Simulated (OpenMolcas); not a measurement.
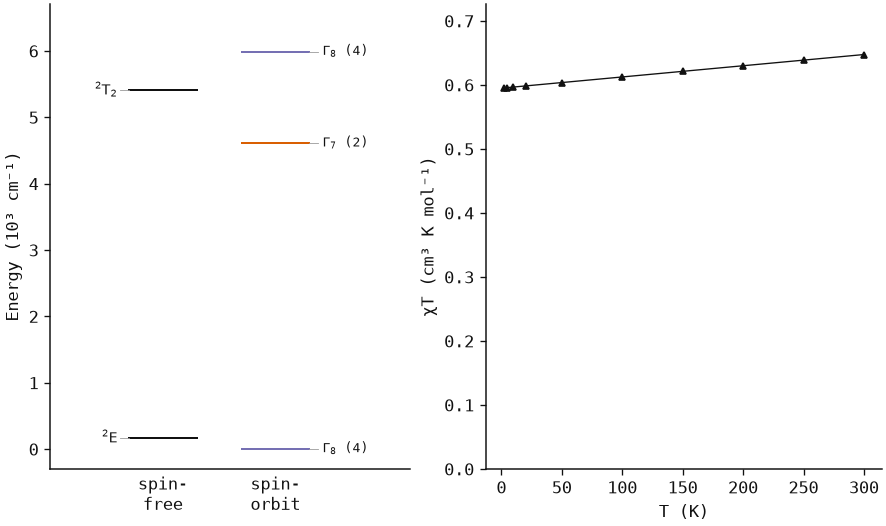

Levels of a 3d ion of charge +2 as a dopant in KZnF₃, a cluster with its 6 nearest F⁻ at 2.040 Å (octahedron) embedded in model potentials and point charges; the geometry was set, not optimised. Labels give the representation in O, Td, D4 or D3 as the site allows (double group for half-integer spin) where it could be assigned and, in brackets, the degeneracy; spin-free states, where drawn, share the zero of the spin-orbit levels. Level of the calculation: state-averaged CASSCF, the open shell active, basis ANO-RCC-VTZP on the metal and ANO-RCC-VDZP on the ligands, DKH2 scalar Hamiltonian, spin-orbit coupling by RASSI with atomic mean-field integrals (OpenMolcas). Powder susceptibility by Van Vleck's formula.

Q: Which ion is the dopant?

A: Cu²⁺ (3d⁹). The ground level is Γ₈, 4-fold degenerate, 100 % from states of spin multiplicity 2. The next level lies at 4,610 cm⁻¹ (Γ₇). The lowest spin-free state is ²E, from the free-ion D term; of the same spin there follows at 5,240 cm⁻¹ (²T₂) above it. A ligand-field fit to the spin-free states gives |10Dq| = 5,240 cm⁻¹. χT is 0.595 cm³ K mol⁻¹ at 2 K and 0.648 at 300 K, an effective moment of 2.28 μB. The active orbitals hold 96 to 99 % metal character (Löwdin), and the Mulliken charge of the metal is +1.60.

Caveat: orbital doublet at a regular site, Jahn-Teller distortion not allowed for; the geometry is set by hand, with no relaxation and no charge compensation.

The OpenMolcas run behind this (15 atoms in its input) needed 11 s of wall time on one thread of Arm Neoverse V2. The command was `OMP_NUM_THREADS=1 MOLCAS_MEM=2457 MOLCAS_PROJECT=a pymolcas a.inp > a.log`. The host was shared with other jobs, which can slow a run.
